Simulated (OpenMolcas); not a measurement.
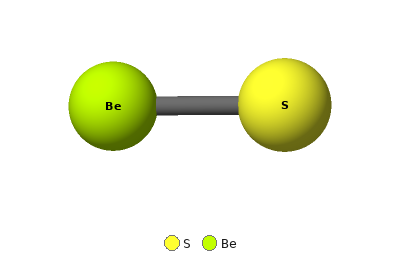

The molecule at the reference distance of 1.808 Å.

# Relativistic diatomic calculation for SBe⁻ (part 1 of 2)

SBe⁻. Computed at this level: SA-CASSCF(7,7)/XMS-CASPT2 + RASSI spin-orbit (X2C scalar, AMFI), ANO-RCC-VTZP (OpenMolcas).

### Input
```
&GATEWAY
Coord
2
angstrom
S 0.0 0.0 0.0
Be 0.0 0.0 1.8080
Basis=ANO-RCC-VTZP
Group=XY
RX2C
AMFI
ANGMom
0.0 0.0 0.0
RICD
&SEWARD
&GUESSORB
&RASSCF
FileOrb=$CurrDir/o22.orb
Symmetry=2
Spin=2
nActEl=7 0 0
Inactive=5 2
RAS2=3 4
CIRoot=8 8 1
Linear
Iterations=120 100
OrbListing=Nothing
PRWF=0.15
>>COPY $Project.RasOrb $CurrDir/o22.orb
>>COPY $Project.rasscf.h5 $CurrDir/r22.h5
&CASPT2
XMultistate=all
Imaginary=0.2
IPEA=0.25
MaxIter=40
>>COPY $Project.JobMix JOB001
&RASSCF
FileOrb=$CurrDir/o41.orb
Symmetry=1
Spin=4
nActEl=7 0 0
Inactive=5 2
RAS2=3 4
CIRoot=5 5 1
Linear
Iterations=120 100
OrbListing=Nothing
PRWF=0.15
>>COPY $Project.RasOrb $CurrDir/o41.orb
>>COPY $Project.rasscf.h5 $CurrDir/r41.h5
&CASPT2
XMultistate=all
Imaginary=0.2
IPEA=0.25
MaxIter=40
>>COPY $Project.JobMix JOB002
&RASSCF
FileOrb=$CurrDir/o42.orb
Symmetry=2
Spin=4
nActEl=7 0 0
Inactive=5 2
RAS2=3 4
CIRoot=6 6 1
Linear
Iterations=120 100
OrbListing=Nothing
PRWF=0.15
>>COPY $Project.RasOrb $CurrDir/o42.orb
>>COPY $Project.rasscf.h5 $CurrDir/r42.h5
&CASPT2
XMultistate=all
Imaginary=0.2
IPEA=0.25
MaxIter=40
>>COPY $Project.JobMix JOB003
&RASSCF
CIOnly
FileOrb=$CurrDir/ref.orb
Symmetry=1
Spin=6
nActEl=7 0 0
Inactive=5 2
RAS2=3 4
CIRoot=1 1 1
Linear
Iterations=120 100
OrbListing=Nothing
PRWF=0.15
>>COPY $Project.RasOrb $CurrDir/o61.orb
>>COPY $Project.rasscf.h5 $CurrDir/r61.h5
&CASPT2
XMultistate=all
Imaginary=0.2
IPEA=0.25
MaxIter=40
>>COPY $Project.JobMix JOB004
&RASSI
Nr of JobIphs=4 8 5 6 1
1 2 3 4 5 6 7 8
1 2 3 4 5
1 2 3 4 5 6
1
SpinOrbit
EJob
Omega
MEES
MESO
Properties=4
'AngMom' 3 'Mltpl  1' 1 'Mltpl  1' 2 'Mltpl  1' 3
Thrs=1.0d-4
>>COPY $Project.rassi.h5 $CurrDir/so.h5
```

The first orbital files come from an earlier step.

Launched with:
```bash
pymolcas m.inp (one call a module block, same work directory)
```

### The program's output (extracts)
```
++    Wave function specifications:
      Number of closed shell electrons          14
      Number of electrons in active shells       7
      Number of inactive orbitals                7
      Number of active orbitals                  7
      Number of secondary orbitals              50
      Spin quantum number                      0.5
      State symmetry                             2
++    Orbital specifications:
      Symmetry species                           1   2
                                                 a   b
      Frozen orbitals                            0   0
      Inactive orbitals                          5   2
      Active orbitals                            3   4
      RAS2 orbitals                              3   4
      Secondary orbitals                        26  24
      Number of basis functions                 34  30
      printout of CI-coefficients larger than  0.15 for root  1
      energy=    -413.233729
      conf/sym  111 2222     Coeff  Weight
            77  022 u200   0.91441 0.83615
           177  020 22u0   0.20610 0.04248
           290  020 u220   0.19611 0.03846
           295  020 u202   0.17324 0.03001
      printout of CI-coefficients larger than  0.15 for root  2
      energy=    -413.233729
      conf/sym  111 2222     Coeff  Weight
            20  022 2u00  -0.91441 0.83615
           178  020 2u20  -0.17324 0.03001
           179  020 220u   0.20610 0.04248
           183  020 2u02  -0.19611 0.03846
      printout of CI-coefficients larger than  0.15 for root  3
      energy=    -413.183949
      conf/sym  111 2222     Coeff  Weight
            20  022 2u00   0.19598 0.03841
           179  020 220u   0.86368 0.74594
           195  0ud 220u   0.29823 0.08894
           266  0uu 220d  -0.19487 0.03797
           291  020 u2du   0.20001 0.04000
      printout of CI-coefficients larger than  0.15 for root  4
      energy=    -413.183949
      conf/sym  111 2222     Coeff  Weight
            77  022 u200  -0.19598 0.03841
           177  020 22u0   0.86368 0.74594
           193  0ud 22u0   0.29823 0.08894
           263  0uu 22d0  -0.19487 0.03797
      printout of CI-coefficients larger than  0.15 for root  5
      energy=    -413.100242
      conf/sym  111 2222     Coeff  Weight
            11  u2d 2u00   0.18377 0.03377
            26  u2u 2d00   0.95226 0.90679
      printout of CI-coefficients larger than  0.15 for root  6
      energy=    -413.100242
      conf/sym  111 2222     Coeff  Weight
            50  u2d u200  -0.18377 0.03377
            95  u2u d200  -0.95226 0.90679
      printout of CI-coefficients larger than  0.15 for root  7
      energy=    -413.090653
      conf/sym  111 2222     Coeff  Weight
            11  u2d 2u00   0.19289 0.03721
            50  u2d u200  -0.90541 0.81977
            95  u2u d200   0.16838 0.02835
           193  0ud 22u0   0.17763 0.03155
      printout of CI-coefficients larger than  0.15 for root  8
      energy=    -413.090653
      conf/sym  111 2222     Coeff  Weight
            11  u2d 2u00   0.90541 0.81977
            26  u2u 2d00  -0.16838 0.02835
            50  u2d u200   0.19289 0.03721
           195  0ud 220u   0.17763 0.03155
      Natural orbitals and occupation numbers for root  1
      sym 1:   0.001966   1.995472   1.745408
      sym 2:   1.038358   1.994316   0.147287   0.077193
      Natural orbitals and occupation numbers for root  2
      sym 1:   0.001966   1.995472   1.745408
      sym 2:   1.994316   1.038358   0.077193   0.147287
      Natural orbitals and occupation numbers for root  3
      sym 1:   0.004972   1.878111   0.200959
      sym 2:   1.950805   1.946765   0.057919   0.960468
      Natural orbitals and occupation numbers for root  4
      sym 1:   0.004972   1.878111   0.200959
      sym 2:   1.946765   1.950805   0.960468   0.057919
      Natural orbitals and occupation numbers for root  5
      sym 1:   0.984135   1.988175   1.008496
      sym 2:   1.981541   1.003802   0.021587   0.012264
      Natural orbitals and occupation numbers for root  6
      sym 1:   0.984135   1.988175   1.008496
      sym 2:   1.003802   1.981541   0.012264   0.021587
      Natural orbitals and occupation numbers for root  7
      sym 1:   0.827223   1.944072   1.091321
      sym 2:   1.051531   1.979103   0.081206   0.025544
      Natural orbitals and occupation numbers for root  8
      sym 1:   0.827223   1.944072   1.091321
      sym 2:   1.979103   1.051531   0.025544   0.081206
      RASSCF energy for state  8                   -413.09065251
::    RASSCF root number  1 Total energy:   -413.23372860
::    RASSCF root number  2 Total energy:   -413.23372860
::    RASSCF root number  3 Total energy:   -413.18394881
::    RASSCF root number  4 Total energy:   -413.18394881
::    RASSCF root number  5 Total energy:   -413.10024213
::    RASSCF root number  6 Total energy:   -413.10024213
::    RASSCF root number  7 Total energy:   -413.09065251
::    RASSCF root number  8 Total energy:   -413.09065251
      Von Neumann Entropy (Root   1) =  1.13796
++    Wave function specifications:
      Number of closed shell electrons           2
      Number of electrons in active shells       7
      Number of inactive orbitals                1
      Number of active orbitals                  7
      Number of secondary orbitals              50
      Spin quantum number                      0.5
      State symmetry                             2
      Number of CSFs                           392
      Number of CASSCF root(s) available         8
      CASPT2 state passed to geometry opt.       8
      A file JOBMIX will be created
      This is a MULTI-STATE CASSCF reference
      Number of CI roots used                    8
      These are:                                 1   2   3   4   5   6   7   8
      Off-diagonal elements of Heff are computed
  FINAL CASPT2 RESULT:
      Reference energy:        -413.2337285957
      E2 (Non-variational):      -0.1907216234
      Shift correction:          -0.0035150093
      E2 (Variational):          -0.1942366327
      Total energy:            -413.4279652284
      Reference weight:           0.90480
  FINAL CASPT2 RESULT:
      Reference energy:        -413.2337285957
      E2 (Non-variational):      -0.1907216237
      Shift correction:          -0.0035150093
      E2 (Variational):          -0.1942366330
      Total energy:            -413.4279652287
      Reference weight:           0.90480
  FINAL CASPT2 RESULT:
      Reference energy:        -413.1839488095
      E2 (Non-variational):      -0.2068370782
      Shift correction:          -0.0052922817
      E2 (Variational):          -0.2121293599
      Total energy:            -413.3960781694
      Reference weight:           0.89307
  FINAL CASPT2 RESULT:
      Reference energy:        -413.1839488092
      E2 (Non-variational):      -0.2068370777
      Shift correction:          -0.0052922818
      E2 (Variational):          -0.2121293596
      Total energy:            -413.3960781688
      Reference weight:           0.89307
  FINAL CASPT2 RESULT:
      Reference energy:        -413.1002421284
      E2 (Non-variational):      -0.1885348144
      Shift correction:          -0.0033269273
      E2 (Variational):          -0.1918617417
      Total energy:            -413.2921038702
      Reference weight:           0.90540
  FINAL CASPT2 RESULT:
      Reference energy:        -413.1002421284
      E2 (Non-variational):      -0.1885348138
      Shift correction:          -0.0033269273
      E2 (Variational):          -0.1918617411
      Total energy:            -413.2921038695
      Reference weight:           0.90540
  FINAL CASPT2 RESULT:
      Reference energy:        -413.0906525111
      E2 (Non-variational):      -0.1881776816
      Shift correction:          -0.0035373021
      E2 (Variational):          -0.1917149837
      Total energy:            -413.2823674948
      Reference weight:           0.90487
  FINAL CASPT2 RESULT:
      Reference energy:        -413.0906525111
      E2 (Non-variational):      -0.1881776803
      Shift correction:          -0.0035373018
      E2 (Variational):          -0.1917149821
      Total energy:            -413.2823674932
      Reference weight:           0.90487
       Total XMS-CASPT2 energies:
::    XMS-CASPT2 Root  1     Total energy:   -413.42947535
::    XMS-CASPT2 Root  2     Total energy:   -413.42947535
::    XMS-CASPT2 Root  3     Total energy:   -413.39546843
::    XMS-CASPT2 Root  4     Total energy:   -413.39546843
::    XMS-CASPT2 Root  5     Total energy:   -413.29202067
::    XMS-CASPT2 Root  6     Total energy:   -413.29202067
::    XMS-CASPT2 Root  7     Total energy:   -413.28155031
::    XMS-CASPT2 Root  8     Total energy:   -413.28155031
++    Wave function specifications:
      Number of closed shell electrons          14
      Number of electrons in active shells       7
      Number of inactive orbitals                7
      Number of active orbitals                  7
      Number of secondary orbitals              50
      Spin quantum number                      1.5
      State symmetry                             1
      printout of CI-coefficients larger than  0.15 for root  1
      energy=    -413.203370
      conf/sym  111 2222     Coeff  Weight
            32  02u 2u0u   0.70452 0.49635
            96  02u u2u0  -0.70452 0.49635
      printout of CI-coefficients larger than  0.15 for root  2
      energy=    -413.191165
      conf/sym  111 2222     Coeff  Weight
            31  02u 2uu0   0.70522 0.49734
            98  02u u20u  -0.70522 0.49734
      printout of CI-coefficients larger than  0.15 for root  3
      energy=    -413.191165
      conf/sym  111 2222     Coeff  Weight
            32  02u 2u0u  -0.70522 0.49734
            96  02u u2u0  -0.70522 0.49734
      printout of CI-coefficients larger than  0.15 for root  4
      energy=    -413.181226
      conf/sym  111 2222     Coeff  Weight
            31  02u 2uu0   0.70321 0.49450
            98  02u u20u   0.70321 0.49450
      printout of CI-coefficients larger than  0.15 for root  5
      energy=    -413.054320
      conf/sym  111 2222     Coeff  Weight
            51  uuu 2200  -0.95645 0.91479
      Natural orbitals and occupation numbers for root  1
      sym 1:   0.002198   1.997143   0.998859
      sym 2:   1.496844   1.496844   0.504056   0.504056
      Natural orbitals and occupation numbers for root  2
      sym 1:   0.001276   1.997626   0.999116
      sym 2:   1.498857   1.498857   0.502135   0.502135
      Natural orbitals and occupation numbers for root  3
      sym 1:   0.001276   1.997626   0.999116
      sym 2:   1.498857   1.498857   0.502135   0.502135
      Natural orbitals and occupation numbers for root  4
      sym 1:   0.001308   1.994184   0.996704
      sym 2:   1.500736   1.500736   0.503166   0.503166
      Natural orbitals and occupation numbers for root  5
      sym 1:   0.999985   1.052219   0.947668
      sym 2:   1.958607   1.958607   0.041457   0.041457
      RASSCF energy for state  5                   -413.05431956
::    RASSCF root number  1 Total energy:   -413.20337038
::    RASSCF root number  2 Total energy:   -413.19116502
::    RASSCF root number  3 Total energy:   -413.19116502
::    RASSCF root number  4 Total energy:   -413.18122617
::    RASSCF root number  5 Total energy:   -413.05431956
      Von Neumann Entropy (Root   1) =  2.14115
++    Wave function specifications:
      Number of closed shell electrons           2
      Number of electrons in active shells       7
      Number of inactive orbitals                1
      Number of active orbitals                  7
      Number of secondary orbitals              50
      Spin quantum number                      1.5
      State symmetry                             1
      Number of CSFs                           200
      Number of CASSCF root(s) available         5
      CASPT2 state passed to geometry opt.       5
      A file JOBMIX will be created
      This is a MULTI-STATE CASSCF reference
      Number of CI roots used                    5
      These are:                                 1   2   3   4   5
      Off-diagonal elements of Heff are computed
  FINAL CASPT2 RESULT:
      Reference energy:        -413.2033703840
      E2 (Non-variational):      -0.1752123408
      Shift correction:          -0.0020382462
      E2 (Variational):          -0.1772505869
      Total energy:            -413.3806209709
      Reference weight:           0.92203
  FINAL CASPT2 RESULT:
      Reference energy:        -413.1911650222
      E2 (Non-variational):      -0.1759065438
      Shift correction:          -0.0020161500
      E2 (Variational):          -0.1779226938
      Total energy:            -413.3690877160
      Reference weight:           0.92222
  FINAL CASPT2 RESULT:
      Reference energy:        -413.1911650222
      E2 (Non-variational):      -0.1758437839
      Shift correction:          -0.0020059527
      E2 (Variational):          -0.1778497366
      Total energy:            -413.3690147588
      Reference weight:           0.92235
  FINAL CASPT2 RESULT:
      Reference energy:        -413.1812261652
      E2 (Non-variational):      -0.1767498052
      Shift correction:          -0.0020913149
      E2 (Variational):          -0.1788411201
      Total energy:            -413.3600672854
      Reference weight:           0.92163
  FINAL CASPT2 RESULT:
      Reference energy:        -413.0543195626
      E2 (Non-variational):      -0.1944303917
      Shift correction:          -0.0038689655
      E2 (Variational):          -0.1982993572
      Total energy:            -413.2526189199
      Reference weight:           0.89815
       Total XMS-CASPT2 energies:
::    XMS-CASPT2 Root  1     Total energy:   -413.38061151
::    XMS-CASPT2 Root  2     Total energy:   -413.36908774
::    XMS-CASPT2 Root  3     Total energy:   -413.36901473
::    XMS-CASPT2 Root  4     Total energy:   -413.36006729
::    XMS-CASPT2 Root  5     Total energy:   -413.25262839
++    Wave function specifications:
      Number of closed shell electrons          14
      Number of electrons in active shells       7
      Number of inactive orbitals                7
      Number of active orbitals                  7
      Number of secondary orbitals              50
      Spin quantum number                      1.5
      State symmetry                             2
      printout of CI-coefficients larger than  0.15 for root  1
      energy=    -413.132469
      conf/sym  111 2222     Coeff  Weight
            58  u2u u200   0.20163 0.04065
           121  0uu 22u0  -0.96810 0.93722
      printout of CI-coefficients larger than  0.15 for root  2
      energy=    -413.132469
      conf/sym  111 2222     Coeff  Weight
             4  u2u 2u00  -0.20163 0.04065
           123  0uu 220u  -0.96810 0.93722
      printout of CI-coefficients larger than  0.15 for root  3
      energy=    -413.114905
      conf/sym  111 2222     Coeff  Weight
            58  u2u u200  -0.96893 0.93882
           121  0uu 22u0  -0.19911 0.03964
      printout of CI-coefficients larger than  0.15 for root  4
      energy=    -413.114905
      conf/sym  111 2222     Coeff  Weight
             4  u2u 2u00   0.96893 0.93882
           123  0uu 220u  -0.19911 0.03964
      printout of CI-coefficients larger than  0.15 for root  5
      energy=    -413.062019
      conf/sym  111 2222     Coeff  Weight
            45  020 2uuu   0.97508 0.95078
      printout of CI-coefficients larger than  0.15 for root  6
      energy=    -413.062019
      conf/sym  111 2222     Coeff  Weight
           136  020 u2uu  -0.97508 0.95078
      Natural orbitals and occupation numbers for root  1
      sym 1:   0.042556   1.054801   0.985658
      sym 2:   1.957027   1.979107   0.960013   0.020839
      Natural orbitals and occupation numbers for root  2
      sym 1:   0.042556   1.054801   0.985658
      sym 2:   1.979107   1.95SPIN-FREE ENERGIES:
  (Shifted by EMIN (a.u.) =       -413.4294753506)
 SF State       Relative EMIN(au)   Rel lowest level(eV)    D:o, cm**(-1)      Abs_M
     1             0.0000000000        0.0000000000              0.0000         1.0
     2             0.0000000000        0.0000000000              0.0000         1.0
     3             0.0340069183        0.9253753892           7463.6559         1.0
     4             0.0340069189        0.9253754052           7463.6560         1.0
     9             0.0488638451        1.3296529615          10724.3744         0.0
    10             0.0603876059        1.6432304683          13253.5475         2.0
    11             0.0604606206        1.6452172990          13269.5724         2.0
    12             0.0694080652        1.8886896719          15233.3095         0.0
    14             0.1075790170        2.9273741846          23610.8651         1.0
    15             0.1075790170        2.9273741846          23610.8651         1.0
    16             0.1236076903        3.3635366042          27128.7523         1.0
    17             0.1236076903        3.3635366042          27128.7523         1.0
     5             0.1374546795        3.7403323761          30167.8151         1.0
     6             0.1374546801        3.7403323904          30167.8152         1.0
     7             0.1479250419        4.0252454520          32465.7941         1.0
     8             0.1479250427        4.0252454713          32465.7942         1.0
    13             0.1768469654        4.8122510806          38813.4225         0.0
    18             0.1773911499        4.8270590974          38932.8572         1.0
    19             0.1773911499        4.8270590974          38932.8572         1.0
    20             0.2510184808        6.8305608364          55092.1885         0.0
```

(Continued in part 2.) Outcome of the run: converged; components of a degenerate state are split by 16 cm⁻¹; whether the anion is bound against detachment isn't tested.

Cost: the OpenMolcas run behind this (2 atoms in its input) took 32 s of wall time on one thread of AMD EPYC 7R43 (Zen 3). The host was shared with other jobs.
